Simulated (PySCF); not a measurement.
**doublet [C2H6]+: levels of theory compared**

We compute a comparison of 6 runs (UHF/STO-3G, UB3LYP/6-31G*, U-r2SCAN/def2-SVPD, UB3LYP/def2-SVPD, UPBE0/def2-SVPD, UTPSS/def2-SVPD) of doublet [C2H6]+. 

The calculation is run with PySCF 2.14.0.

2 further runs of the same task are left out: 1 that didn't finish, 1 set aside as unsound or not needed. Runs told in other sessions of the task aren't counted.

## (1) The system as given

[C2H6]+ has 8 atoms, charge +1, and is taken as a doublet. SMILES of the parent species: `CC`. The coordinates come from a PBE0-D4/def2-TZVP relaxation. That shape belongs to the parent species and isn't relaxed for this state.

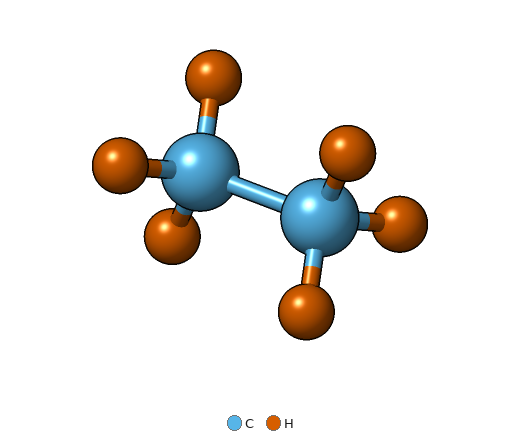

The structure, seen from a chosen angle (carbon blue, hydrogen orange).

## (2) The energy at UHF/STO-3G (run 1)

Contents of job.py:

```python
from pyscf import gto, scf

mol = gto.M(
    atom='''
C     -0.617562     0.249822    -1.270841
C      0.617562    -0.249822     1.270841
H      0.133226    -1.000799    -2.732355
H     -2.659034    -0.048566    -1.188638
H     -0.299711     2.192460    -1.894261
H     -0.133037     1.000799     2.732355
H      2.659034     0.048377     1.188449
H      0.299522    -2.192271     1.894450
''',
    unit='bohr',
    spin=1,
    max_memory=1860,
    basis='sto-3g',
    charge=1,
    verbose=3,
)

mf = scf.UHF(mol)
mf.conv_tol = 1e-10
mf.kernel()
if not mf.converged:
    mf = mf.newton().run(mf.mo_coeff, mf.mo_occ)

etot = mf.e_tot
print('E(%s) = %.9f' % ('HF', etot))
```

Launch:

```
$ OMP_NUM_THREADS=1 python job.py
```

What it wrote:

```text
converged SCF energy = -77.8687503985323  <S^2> = 0.75857609  2S+1 = 2.0085578
E(HF) = -77.868750399
```

Wall time 0.46 s (1 thread of Intel Xeon 6975P-C (Granite Rapids), shared host); peak memory 0.1 GiB.

## (3) The energy at UB3LYP/6-31G(d) (spherical functions) (run 2)

Contents of run.py:

```python
from pyscf import gto, dft

mol = gto.Mole()
mol.atom = '''
C       -0.326800       0.132200      -0.672500
C        0.326800      -0.132200       0.672500
H        0.070500      -0.529600      -1.445900
H       -1.407100      -0.025700      -0.629000
H       -0.158600       1.160200      -1.002400
H       -0.070400       0.529600       1.445900
H        1.407100       0.025600       0.628900
H        0.158500      -1.160100       1.002500
'''
mol.verbose = 4
mol.charge = 1
mol.spin = 1
mol.max_memory = 1860
mol.basis = '6-31g*'
mol.build()

mf = dft.UKS(mol, xc='b3lyp')
mf.grids.level = 5
mf.conv_tol = 1e-10
mf.kernel()
if not mf.converged:
    mf = mf.newton().run(mf.mo_coeff, mf.mo_occ)

e_tot = mf.e_tot
print('E = %.10f Eh' % e_tot)
```

Launch:

```
$ OMP_NUM_THREADS=1 python run.py
```

What it wrote:

```text
PySCF version 2.14.0

[... 56 lines left out ...]
WARN: beta  nocc = 8  HOMO -0.393797152595641 >= LUMO -0.39377518635497
[... 1 line left out ...]
WARN: HOMO -0.393775186354969 >= LUMO -0.39377518635497
[... 86 lines left out ...]
converged SCF energy = -79.3814976153595  <S^2> = 0.75282354  2S+1 = 2.0028216
E = -79.3814976154 Eh
```

Wall time 14 s (1 thread of Intel Xeon 6975P-C (Granite Rapids), shared host); peak memory 0.27 GiB.

## (4) A single-point energy at U-r2SCAN/def2-SVPD (run 3)

Contents of job.py:

```python
from pyscf import gto, dft

molecule = gto.Mole()
molecule.atom = [
    ('C', (-0.326800, 0.132200, -0.672500)),
    ('C', (0.326800, -0.132200, 0.672500)),
    ('H', (0.070500, -0.529600, -1.445900)),
    ('H', (-1.407100, -0.025700, -0.629000)),
    ('H', (-0.158600, 1.160200, -1.002400)),
    ('H', (-0.070400, 0.529600, 1.445900)),
    ('H', (1.407100, 0.025600, 0.628900)),
    ('H', (0.158500, -1.160100, 1.002500)),
]
molecule.charge = 1
molecule.basis = 'def2-svpd'
molecule.max_memory = 1860
molecule.spin = 1
molecule.verbose = 4
molecule.build()

mf = dft.UKS(molecule, xc='r2scan')
mf.grids.level = 5
mf.conv_tol = 1e-10
mf.kernel()
if not mf.converged:
    mf = mf.newton().run(mf.mo_coeff, mf.mo_occ)

energy = mf.e_tot
print('E = %.10f Eh' % energy)
```

Launch:

```
$ OMP_NUM_THREADS=1 python job.py
```

What it wrote:

```text
PySCF version 2.14.0

[... 59 lines left out ...]
WARN: beta  nocc = 8  HOMO -0.397179048015712 >= LUMO -0.397158610855415
[... 66 lines left out ...]
converged SCF energy = -79.2699335360176  <S^2> = 0.75372888  2S+1 = 2.0037254
E = -79.2699335360 Eh
```

Run time: 36 s. Hardware: 1 thread of Intel Xeon 6975P-C (Granite Rapids), shared host; peak memory 0.51 GiB.

Runs 4 to 5 aren't shown in full; the table further down has their settings and results.

## (5) The energy at UTPSS/def2-SVPD (run 6)

Contents of geometry.xyz:

```xyz
8

C     -0.326800     0.132200    -0.672500
C      0.326800    -0.132200     0.672500
H      0.070500    -0.529600    -1.445900
H     -1.407100    -0.025700    -0.629000
H     -0.158600     1.160200    -1.002400
H     -0.070400     0.529600     1.445900
H      1.407100     0.025600     0.628900
H      0.158500    -1.160100     1.002500
```

Contents of input.py:

```python
from pyscf import gto, dft

molecule = gto.M(
    atom='geometry.xyz',
    basis='def2-svpd',
    charge=1,
    max_memory=1860,
    spin=1,
    verbose=4,
)

ks = dft.UKS(molecule, xc='tpss')
ks.grids.level = 5
ks.conv_tol = 1e-10
ks.kernel()
if not ks.converged:
    ks = ks.newton().run(ks.mo_coeff, ks.mo_occ)

e_tot = ks.e_tot
print('Final energy', e_tot)
```

Launch:

```
$ OMP_NUM_THREADS=1 python input.py
```

What it wrote:

```text
PySCF version 2.14.0

[... 57 lines left out ...]
WARN: beta  nocc = 8  HOMO -0.391370990432218 >= LUMO -0.391350977715245
[... 16 lines left out ...]
WARN: beta  nocc = 8  HOMO -0.580657781532255 >= LUMO -0.579716483888458
[... 1 line left out ...]
WARN: HOMO -0.580657781532255 >= LUMO -0.579716483888458
[... 58 lines left out ...]
converged SCF energy = -79.3484997684661  <S^2> = 0.75301576  2S+1 = 2.0030135
Final energy -79.3484997684661
```

Run time: 45 s. Hardware: 1 thread of Intel Xeon 6975P-C (Granite Rapids), shared host; peak memory 0.51 GiB.

## (6) The series

| run | level | integration grid | energy (Eh) | HOMO energy (eV) | LUMO energy (eV) | ⟨S²⟩ | wall time |
| --- | --- | --- | --- | --- | --- | --- | --- |
| 1 | UHF/STO-3G | – | -77.868750 | -20.39 | -11.38 | 0.759 | 0.46 s |
| 2 | UB3LYP/6-31G* (spherical functions) | 5 | -79.381498 | -16.80 | -15.11 | 0.753 | 14 s |
| 3 | U-r2SCAN/def2-SVPD | 5 | -79.269934 | -15.88 | -15.61 | 0.754 | 36 s |
| 4 | UB3LYP/def2-SVPD | 5 | -79.327222 | -16.83 | -15.11 | 0.753 | 26 s |
| 5 | UPBE0/def2-SVPD | 5 | -79.219114 | -17.02 | -14.86 | 0.754 | 31 s |
| 6 | UTPSS/def2-SVPD | 5 | -79.348500 | -15.80 | -15.66 | 0.753 | 45 s |

## (7) Results

```
                                 quantity         value
                      run 6: total energy  -79.34850 Eh
run 6: HOMO energy (highest over α and β)     -15.80 eV
 run 6: LUMO energy (lowest over α and β)     -15.66 eV
                              run 6: ⟨S²⟩         0.753
```

What this shows: Totals of different functionals can't be ranked against each other. In run 1 the basis is minimal, so the values are rough. All runs together took 2.5 min, the longest 45 s.
